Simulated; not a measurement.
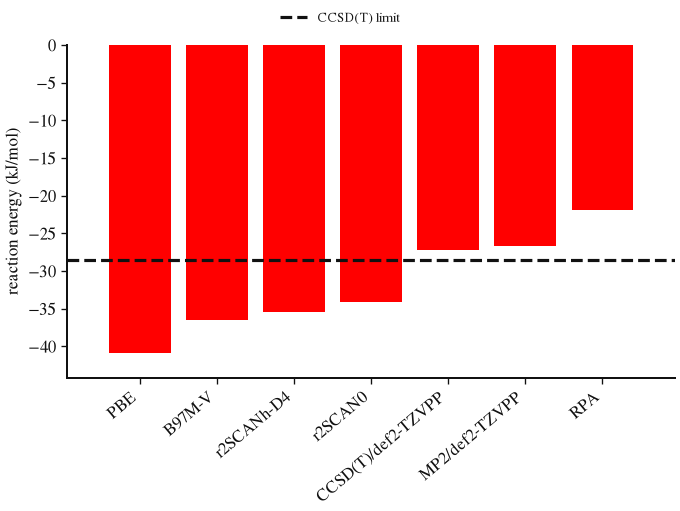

Electronic reaction energy of C₃H₁₀OSi (CC(C)O[SiH3]) + BH₃ (B) → C₂H₉BOSi (BC(C)O[SiH3]) + CH₄ (C) (SMILES in brackets) at several levels (functionals in def2-TZVPP unless a basis is named), isolated molecules at PBE0-D4 triple-zeta geometries, minima by their frequencies, no zero-point or thermal terms. The line is frozen-core CCSD(T) at the basis limit (MP2 extrapolated from triple and quadruple zeta, plus CCSD(T) less MP2 in a smaller set). RPA holds a correlation term that converges slowly with the basis, so part of the distance to the limit is basis error. No dispersion term is added to PBE and r2SCAN0. The distance of CCSD(T)/def2-TZVPP and MP2/def2-TZVPP to the limit includes basis error.

Which level comes closest to the line (CCSD(T) limit), and which misses most?

Answer. Closest CCSD(T)/def2-TZVPP (−27.2 kJ/mol), against −28.6 kJ/mol; farthest PBE (−40.9 kJ/mol).

Give the values.

Answer.
| level | kJ/mol | less CCSD(T) limit |
| --- | --- | --- |
| PBE | −40.9 | −12.3 |
| B97M-V | −36.5 | −8.0 |
| r2SCANh-D4 | −35.5 | −6.9 |
| r2SCAN0 | −34.1 | −5.6 |
| CCSD(T)/def2-TZVPP | −27.2 | 1.4 |
| MP2/def2-TZVPP | −26.7 | 1.9 |
| RPA | −21.9 | 6.6 |
| CCSD(T) limit | −28.6 | 0.0 |

Note: one conformer of each flexible molecule.
